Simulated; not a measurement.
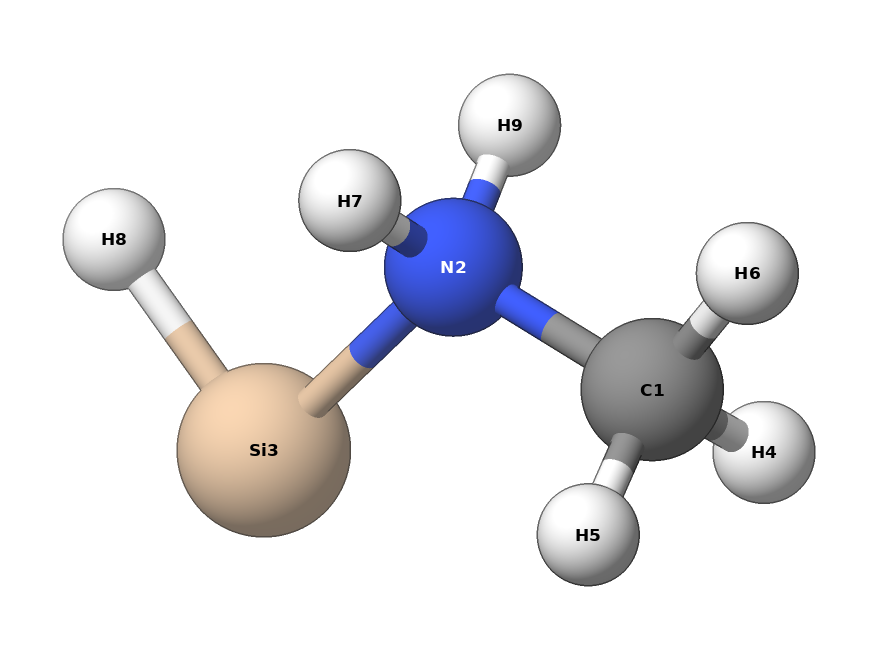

Atoms carry their numbers in the input. State: charge +1, singlet. The computed structure is the end point of a PBE0-D4/def2-TZVP optimisation. No frequency run is at hand to confirm it as a minimum.

Give these bond angles: N2–C1–H4, N2–C1–H6, C1–N2–Si3, C1–N2–H7, Si3–N2–H7, N2–Si3–H8.

```json
{"angle": "N2–C1–H4", "degrees": "108.9"}
{"angle": "N2–C1–H6", "degrees": "110.2"}
{"angle": "C1–N2–Si3", "degrees": "115.7"}
{"angle": "C1–N2–H7", "degrees": "110.0"}
{"angle": "Si3–N2–H7", "degrees": "108.4"}
{"angle": "N2–Si3–H8", "degrees": "88.0"}
```

Cost: the PBE0-D4/def2-TZVP run behind this (9 atoms in its input) took 12 s (wall time) on 2 threads of Arm Neoverse V2. The host was shared with other jobs. The program was a development build.
